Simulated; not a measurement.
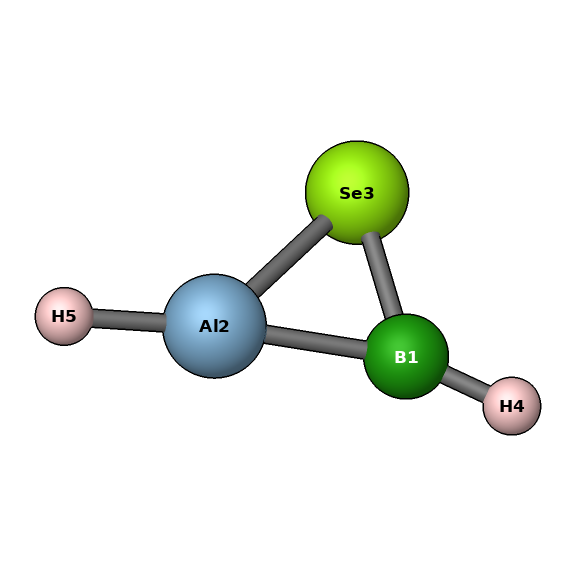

The questions are on Mulliken charges. The geometry was computed by an optimisation with PBE0-D4/def2-TZVP. No frequency run is at hand to confirm it as a minimum. Properties computed with RKS PBE0-D4/def2-TZVP.

> Which atom carries the highest charge (most positive or least negative)?

Al2 (0.22 e).

> And the lowest?

Se3 (−0.14 e).

List the Mulliken charges.

```
atom  value (e)
  B1      −0.09
 Al2       0.22
 Se3      −0.14
  H4       0.06
  H5      −0.05
```

Mulliken values depend strongly on the basis set and can even reverse the polarity of a bond.

Cost: the PBE0-D4/def2-TZVP relaxation behind this (5 atoms in its input) took 20 s of wall time on 2 threads of Intel Xeon Platinum 8259CL. The host was shared, and the program was a development build.
